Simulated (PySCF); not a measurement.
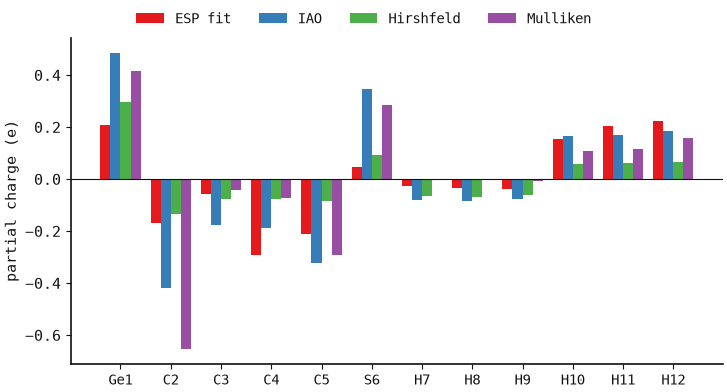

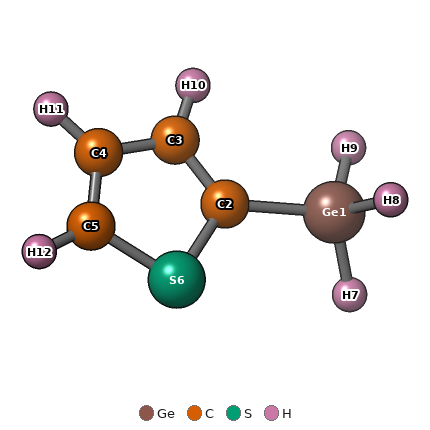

Atomic charges of C₄H₆GeS, SMILES [GeH3][c]1cccs1, singlet by 4 schemes, PBE0/pcSseg-1 (IEF-PCM chloroform) in PySCF, at a PBE0-D3(BJ)/def2-SVP geometry (no frequency check).

> Which scheme gives the smallest charges overall?

Hirshfeld: mean absolute charge Hirshfeld 0.10, ESP fit 0.14, Mulliken 0.18, IAO 0.23 e.

> On which atom do the schemes disagree most?

On C2: ESP fit −0.17, IAO −0.42, Hirshfeld −0.13, Mulliken −0.66 e.

Run time: the PBE0/pcSseg-1 NMR shielding run behind this (12 atoms in its input) took 36 s on one thread of Intel Xeon at 2.7 GHz, with a peak memory of 0.8 GiB. The host was shared with other jobs, which can slow a run.
